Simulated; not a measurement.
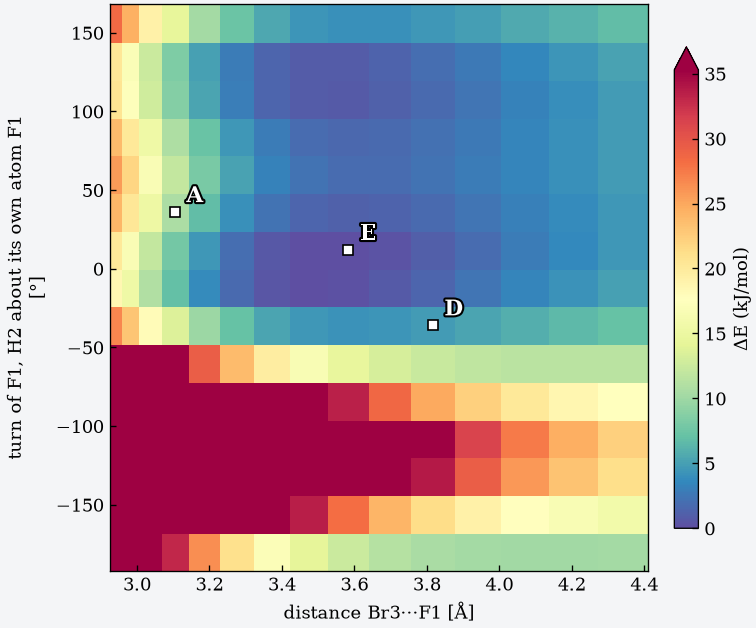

The pair FH···BrH. 
- The turn is about an axis along (−0.84, 0.43, −0.33) in the frame of the relaxed pair, normal to the line between the partners.
- Coordinates scanned: (1) distance Br3···F1; (2) turn of F1, H2 about its own atom F1.
- The grid has 15 × 15 points.
- Points are written as (first, second).
- Energies: kJ/mol, counted from the lowest grid point.
- Energies and slopes of some neighbouring points disagree (a jump in structure or state, or too coarse a mesh).
- These are results of RKS PBE0-D4/def2-TZVPD, not measurements.

Drawn: one coloured cell a grid point, one colour for all values above the top of the scale, lettered points.

### Rank the lettered points by energy, lowest first.

E (0 kJ/mol), D (4.7 kJ/mol), A (11 kJ/mol).

The run behind this (4 atoms in its input) took 11 min (wall time) on one thread of Arm Neoverse V2. The host was shared, and the program was a development build.
